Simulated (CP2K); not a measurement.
**AM1 run of CH7FO2Si2 (SMILES C[SiH](O)[SiH](O)F)**

Aim: the vertical electron affinity of CH7FO2Si2 at AM1, from 2 runs. 

The results are computed with CP2K 2026.2.

2 further runs of the same task are left out: 2 set aside as unsound or not needed.

### 1 The molecule

The species is CH7FO2Si2 (13 atoms), meant as a singlet with charge 0. SMILES: `C[SiH](O)[SiH](O)F`. The shape comes from a force field and isn't a relaxed structure. This is one conformer, not always the lowest.

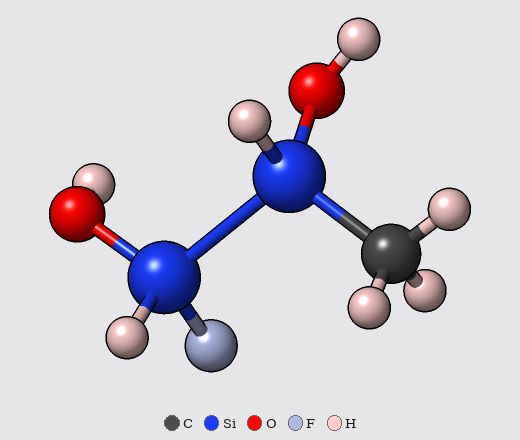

The structure, seen from a chosen angle (carbon dark grey, silicon blue, oxygen red, fluorine light blue, hydrogen pink).

### 2 Energy and forces at AM1

mol.inp

```
&GLOBAL
 PROJECT_NAME mol
 RUN_TYPE ENERGY_FORCE
 PRINT_LEVEL MEDIUM
&END GLOBAL

&FORCE_EVAL
 METHOD Quickstep
 &DFT
  CHARGE 0
  MULTIPLICITY 1
  &QS
   METHOD AM1
   EPS_DEFAULT 1.0E-10
   &SE
    &COULOMB
     CUTOFF [angstrom] 50
     RC_RANGE [angstrom] 0
    &END COULOMB
    &EXCHANGE
     CUTOFF [angstrom] 50
     RC_RANGE [angstrom] 0
    &END EXCHANGE
   &END SE
  &END QS
  &POISSON
   PERIODIC NONE
   POISSON_SOLVER ANALYTIC
  &END POISSON
  # self-consistent field
  &SCF
   SCF_GUESS ATOMIC
   EPS_SCF 1.0E-07
   MAX_SCF 100
   &DIAGONALIZATION
    ALGORITHM STANDARD
   &END DIAGONALIZATION
   &MIXING
    METHOD DIRECT_P_MIXING
    ALPHA 0.4
   &END MIXING
  &END SCF
  &PRINT
   &MOMENTS
    PERIODIC F
    REFERENCE COM
    MAX_MOMENT 1
   &END MOMENTS
   &MO ON
    ENERGIES T
    OCCUPATION_NUMBERS T
    NDIGITS 6
    &EACH
     QS_SCF 0
    &END EACH
    ADD_LAST NUMERIC
   &END MO
   &HIRSHFELD OFF
   &END HIRSHFELD
  &END PRINT
 &END DFT
 # atoms, cell and kinds
 &SUBSYS
  # box in angstrom
  &CELL
   ABC [angstrom] 20.6 21 19.7
   PERIODIC NONE
  &END CELL
  &COORD
   SCALED T
   C    0.47074029   0.41364762   0.55758629
   Si   0.51245388   0.48689048   0.52997208
   O    0.57280825   0.47625714   0.47543909
   Si   0.43373544   0.55746667   0.48358122
   O    0.46757524   0.61952381   0.44786041
   F    0.39409466   0.51907143   0.42551523
   H    0.43214320   0.42334762   0.59513959
   H    0.50569660   0.38047619   0.57864721
   H    0.45043932   0.38713810   0.51288579
   H    0.54402184   0.51927619   0.58800254
   H    0.61081796   0.45429048   0.49183503
   H    0.38918204   0.57681429   0.53746447
   H    0.48943447   0.61081429   0.40486041
  &END COORD
 &END SUBSYS
 # extra output
 &PRINT
  &FORCES ON
  &END FORCES
 &END PRINT
&END FORCE_EVAL
```

Launch:

```sh
$ OMP_NUM_THREADS=1 cp2k.psmp mol.inp > mol.out
```

Standard output:

```text
CP2K| version string:                                       CP2K version 2026.2
 CP2K| Input file name                                                   mol.inp

 GLOBAL| Basis set file name                                           BASIS_SET
 GLOBAL| Potential file name                                           POTENTIAL
 GLOBAL| Coordinate file name                                      __STD_INPUT__
 GLOBAL| Method name                                                        CP2K
 GLOBAL| Project name                                                        mol
 GLOBAL| Run type                                                   ENERGY_FORCE
 GLOBAL| FFT library                                                       FFTW3
 GLOBAL| Diagonalization library                                       ScaLAPACK
 GLOBAL| Global print level                                               MEDIUM
 GLOBAL| Total number of message passing processes                             1
 GLOBAL| Number of threads for this process                                    1
 GLOBAL| CPU model name                                 Intel(R) Xeon(R) 6975P-C

 CELL| Volume [angstrom^3]:                                          8522.220000
 CELL| Vector a [angstrom]:      20.600     0.000     0.000   |a| =    20.600000
 CELL| Vector b [angstrom]:       0.000    21.000     0.000   |b| =    21.000000
 CELL| Vector c [angstrom]:       0.000     0.000    19.700   |c| =    19.700000
 CELL| Angle (b,c), alpha [degree]:                                    90.000000
 CELL| Angle (a,c), beta  [degree]:                                    90.000000
 CELL| Angle (a,b), gamma [degree]:                                    90.000000
 CELL| Numerically orthorhombic:                                             YES
 CELL| Periodicity                                                          NONE

 GENERATE|  Preliminary Number of Bonds generated:                             0
 GENERATE|  Achieved consistency in connectivity generation.

                                   2008 - 2015

 SEMIEMPIRICAL|                             Coulomb Integral cutoff/taper values
 SEMIEMPIRICAL| Cutoff [a.u.]                                             94.486
 SEMIEMPIRICAL| Taper  [a.u.]                                             94.486
 SEMIEMPIRICAL| Range  [a.u.]                                              0.000

 SEMIEMPIRICAL|                            Exchange Integral cutoff/taper values
 SEMIEMPIRICAL| Cutoff [a.u.]                                             94.486
 SEMIEMPIRICAL| Taper  [a.u.]                                             94.486
 SEMIEMPIRICAL| Range  [a.u.]                                              0.000

 ATOMIC KIND INFORMATION

  1. Atomic kind: C                                     Number of atoms:       1

     Orbital Basis Set                                             Carbon_STO-6G

       Number of orbital shell sets:                                           2
       Number of orbital shells:                                               2
       Number of primitive Cartesian functions:                               12
       Number of Cartesian basis functions:                                    4
       Number of spherical basis functions:                                    4
       Norm type:                                                              2

     AE Potential information for                                         Carbon
       Gaussian exponent of the core charge distribution:               3.373250
       Electronic configuration (s p d ...):                       2   2   0   0

  2. Atomic kind: Si                                    Number of atoms:       2

     Orbital Basis Set                                            Silicon_STO-6G

       Number of orbital shell sets:                                           2
       Number of orbital shells:                                               2
       Number of primitive Cartesian functions:                               12
       Number of Cartesian basis functions:                                    4
       Number of spherical basis functions:                                    4
       Norm type:                                                              2

     AE Potential information for                                        Silicon
       Gaussian exponent of the core charge distribution:               1.623245
       Electronic configuration (s p d ...):                       2   2   0   0

  3. Atomic kind: O                                     Number of atoms:       2

     Orbital Basis Set                                             Oxygen_STO-6G

       Number of orbital shell sets:                                           2
       Number of orbital shells:                                               2
       Number of primitive Cartesian functions:                               12
       Number of Cartesian basis functions:                                    4
       Number of spherical basis functions:                                    4
       Norm type:                                                              2

     AE Potential information for                                         Oxygen
       Gaussian exponent of the core charge distribution:               3.753049
       Electronic configuration (s p d ...):                       2   4   0   0

  4. Atomic kind: F                                     Number of atoms:       1

     Orbital Basis Set                                           Fluorine_STO-6G

       Number of orbital shell sets:                                           2
       Number of orbital shells:                                               2
       Number of primitive Cartesian functions:                               12
       Number of Cartesian basis functions:                                    4
       Number of spherical basis functions:                                    4
       Norm type:                                                              2

     AE Potential information for                                       Fluorine
       Gaussian exponent of the core charge distribution:               3.858025
       Electronic configuration (s p d ...):                       2   5   0   0

  5. Atomic kind: H                                     Number of atoms:       7

     Orbital Basis Set                                           Hydrogen_STO-6G

       Number of orbital shell sets:                                           1
       Number of orbital shells:                                               1
       Number of primitive Cartesian functions:                                6
       Number of Cartesian basis functions:                                    1
       Number of spherical basis functions:                                    1
       Norm type:                                                              2

     AE Potential information for                                       Hydrogen
       Gaussian exponent of the core charge distribution:              12.500000
       Electronic configuration (s p d ...):                       1   0   0   0

 MOLECULE KIND INFORMATION

 All atoms are their own molecule, skipping detailed information

 TOTAL NUMBERS AND MAXIMUM NUMBERS

  Total number of            - Atomic kinds:                                   5
                             - Atoms:                                         13
                             - Shell sets:                                    19
                             - Shells:                                        19
                             - Primitive Cartesian functions:                114
                             - Cartesian basis functions:                     31
                             - Spherical basis functions:                     31

  Maximum angular momentum of the orbital basis functions:                     1

 MODULE QUICKSTEP: ATOMIC COORDINATES IN ANGSTROM

   Atom Kind Element         X             Y             Z       Z(eff)     Mass
      1    1 C     6      9.697250      8.686600     10.984450   4.0000  12.0107
      2    2 Si   14     10.556550     10.224700     10.440450   4.0000  28.0855
      3    3 O     8     11.799850     10.001400      9.366150   6.0000  15.9994
[... 9 lines of this table left out ...]
     13    5 H     1     10.082350     12.827100      7.975750   1.0000   1.0079

 SCF PARAMETERS         Density guess:                                    ATOMIC
                        --------------------------------------------------------
                        max_scf:                                             100
                        max_scf_history:                                       0
                        max_diis:                                              4
                        --------------------------------------------------------
                        eps_scf:                                        1.00E-07
                        eps_scf_history:                                0.00E+00
                        eps_diis:                                       1.00E-01
                        eps_eigval:                                     1.00E-05
                        --------------------------------------------------------
                        level_shift [a.u.]:                             0.000000
                        --------------------------------------------------------
                        Mixing method:                           DIRECT_P_MIXING
                        --------------------------------------------------------
                        No outer SCF

 PW_GRID| Information for grid number                                          1
 PW_GRID| Cutoff [a.u.]                                                      1.0
 PW_GRID| spherical cutoff:                                                   NO
 PW_GRID|   Bounds   1             -9       8                Points:          18
 PW_GRID|   Bounds   2             -9       8                Points:          18
 PW_GRID|   Bounds   3             -9       8                Points:          18
 PW_GRID| Volume element (a.u.^3)   9.861         Volume (a.u.^3)     57510.7920
 PW_GRID| Grid span                                                    FULLSPACE

 POISSON| Solver                                                        ANALYTIC
 POISSON| Periodicity                                                       NONE

 Extrapolation method: initial_guess

 Number of electrons:                                                         38
 Number of occupied orbitals:                                                 19
 Number of molecular orbitals:                                                19

 Number of orbital functions:                                                 31
 Number of independent orbital functions:                                     31

 SCF WAVEFUNCTION OPTIMIZATION

  Step     Update method      Time    Convergence         Total energy    Change
  ------------------------------------------------------------------------------
     1 P_Mix/Diag. 0.40E+00    0.0     0.69926125       -48.1545313050 -4.82E+01
     2 P_Mix/Diag. 0.40E+00    0.0     0.44926148       -50.7334146546 -2.58E+00
     3 P_Mix/Diag. 0.40E+00    0.0     0.28501388       -52.5987662867 -1.87E+00
     4 P_Mix/Diag. 0.40E+00    0.0     0.18021570       -53.8394561094 -1.24E+00
     5 P_Mix/Diag. 0.40E+00    0.0     0.11406445       -54.6304606093 -7.91E-01
     6 P_Mix/Diag. 0.40E+00    0.0     0.07245247       -55.1231725906 -4.93E-01
     7 DIIS/Diag.  0.76E-02    0.0     0.06688360       -55.4259940568 -3.03E-01
     8 DIIS/Diag.  0.12E-02    0.0     0.00486433       -55.8936943866 -4.68E-01
     9 DIIS/Diag.  0.39E-02    0.0     0.00648323       -55.8936188502  7.55E-05
    10 DIIS/Diag.  0.31E-02    0.0     0.00473864       -55.8936409384 -2.21E-05
    11 DIIS/Diag.  0.52E-03    0.0     0.00089837       -55.8937165572 -7.56E-05
    12 DIIS/Diag.  0.11E-03    0.0     0.00045425       -55.8937185510 -1.99E-06
    13 DIIS/Diag.  0.72E-04    0.0     0.00086640       -55.8937190053 -4.54E-07
    14 DIIS/Diag.  0.22E-04    0.0     0.00022042       -55.8937193307 -3.25E-07
    15 DIIS/Diag.  0.58E-05    0.0     0.00004893       -55.8937193536 -2.28E-08
    16 DIIS/Diag.  0.20E-05    0.0     0.00001029       -55.8937193552 -1.56E-09
    17 DIIS/Diag.  0.57E-06    0.0     0.00000425       -55.8937193553 -1.26E-10
    18 DIIS/Diag.  0.20E-06    0.0     0.00000094       -55.8937193553 -1.36E-11
    19 DIIS/Diag.  0.13E-06    0.0     0.00000035       -55.8937193553 -6.54E-13
    20 DIIS/Diag.  0.56E-07    0.0     0.00000012       -55.8937193553 -3.41E-13
    21 DIIS/Diag.  0.72E-07    0.0     0.00000020       -55.8937193553 -1.42E-14
    22 DIIS/Diag.  0.55E-07    0.0     0.00000013       -55.8937193553  1.42E-14
    23 DIIS/Diag.  0.39E-07    0.0     0.00000005       -55.8937193553 -9.95E-14

  *** SCF run converged in    23 steps ***

  Core-core repulsion energy [eV]:                           3036.48816623789799
  Core Hamiltonian energy [eV]:                             -2526.14799949438702
  Two-electron integral energy [eV]:                        -4062.57123858203295
  Electronic energy [eV]:                                   -4557.43361878540327

  Total energy [eV]:                                        -1520.94545254750574

  Atomic reference energy [eV]:                              1511.69493844277645
  Heat of formation [kcal/mol]:                              -213.32193988322763

 MO| EIGENVALUES AND OCCUPATION NUMBERS
 MO|
 MO|  Index      Eigenvalue [a.u.]        Eigenvalue [eV]             Occupation
 MO|      1              -1.764420             -48.012305               2.000000
 MO|      2              -1.349661             -36.726130               2.000000
 MO|      3              -1.321881             -35.970220               2.000000
[... 15 lines of this table left out ...]
 MO|     19              -0.346706              -9.434344               2.000000
 MO| Sum:                                                              38.000000
 MO| E(Fermi):           -0.346706 a.u.         -9.434344 eV

 POPULATION ANALYSIS

  # Atom   Element   Kind        Atomic population                    Net charge
       1      C         1                 4.537182                     -0.537182
       2      Si        2                 3.380327                      0.619673
       4      Si        2                 2.719649                      1.280351
[... 9 lines of this table left out ...]
      13      H         5                 0.741525                      0.258475
 # Total charge                          38.000000                      0.000000

 SE_DIPOLE| Dipole type                                             non-periodic
 SE_DIPOLE| Moment [a.u.]          -0.10146397       0.23156734      -0.31780749
 SE_DIPOLE| Moment [Debye]         -0.25789567       0.58858542      -0.80778598
 SE_DIPOLE| Derivative [a.u.]       0.00000000       0.00000000       0.00000000

 ENERGY| Total FORCE_EVAL ( QS ) energy [hartree]            -55.893719355292887

 FORCES| Atomic forces [hartree/bohr]
 FORCES|   Atom     x               y               z               |f|
 FORCES|      1 -6.25392550E-04  1.12364544E-02 -1.86140708E-02   2.17516128E-02
 FORCES|      2 -4.08884702E-02 -3.38370255E-03  7.13424433E-02   8.22986066E-02
 FORCES|      3  6.90393066E-02 -1.68392775E-02 -5.73304557E-02   9.13059049E-02
[... 10 lines of this table left out ...]
 FORCES| Sum    -7.21644966E-16 -2.22044605E-16 -1.13797860E-15
 FORCES| Total atomic force                                       1.36567586E-15

 MEMORY| Estimated peak process memory [MiB]                                 188

 -------------------------------------------------------------------------------
 ----                             MULTIGRID INFO                            ----
 -------------------------------------------------------------------------------
 total grid count     :          2970              cutoff [a.u.]            1.00

 -------------------------------------------------------------------------------
 -                                                                             -
 -                                T I M I N G                                  -
 -                                                                             -
 -------------------------------------------------------------------------------
 SUBROUTINE                       CALLS  ASD         SELF TIME        TOTAL TIME
                                MAXIMUM       AVERAGE  MAXIMUM  AVERAGE  MAXIMUM
 CP2K                                 1  1.0    0.005    0.005    0.068    0.068
 qs_forces                            1  2.0    0.000    0.000    0.055    0.055
 qs_energies                          1  3.0    0.000    0.000    0.050    0.050
 scf_env_do_scf                       1  4.0    0.000    0.000    0.048    0.048
 scf_env_do_scf_inner_loop           23  5.0    0.001    0.001    0.047    0.047
 qs_scf_new_mos                      23  6.0    0.000    0.000    0.033    0.033
 calculate_dm_sparse                 23  7.0    0.000    0.000    0.015    0.015
 cp_dbcsr_plus_fm_fm_t               23  8.0    0.000    0.000    0.015    0.015
 rebuild_ks_matrix                   24  6.9    0.000    0.000    0.012    0.012
 build_se_fock_matrix                24  7.9    0.000    0.000    0.012    0.012
 dbcsr_multiply_generic              23  9.0    0.001    0.001    0.012    0.012
 qs_ks_update_qs_env                 23  6.0    0.000    0.000    0.011    0.011
 build_fock_matrix_coulomb           24  8.9    0.004    0.004    0.008    0.008
 eigensolver_simple                  23  7.0    0.001    0.001    0.007    0.007
 cp_fm_syevd                         23  8.0    0.000    0.000    0.007    0.007
 -------------------------------------------------------------------------------

 -------------------------------------------------------------------------------
```

It took 1.1 s on 1 thread of Intel Xeon 6975P-C (Granite Rapids), shared host; peak memory 0.19 GiB.

[end of part 1 of 2]
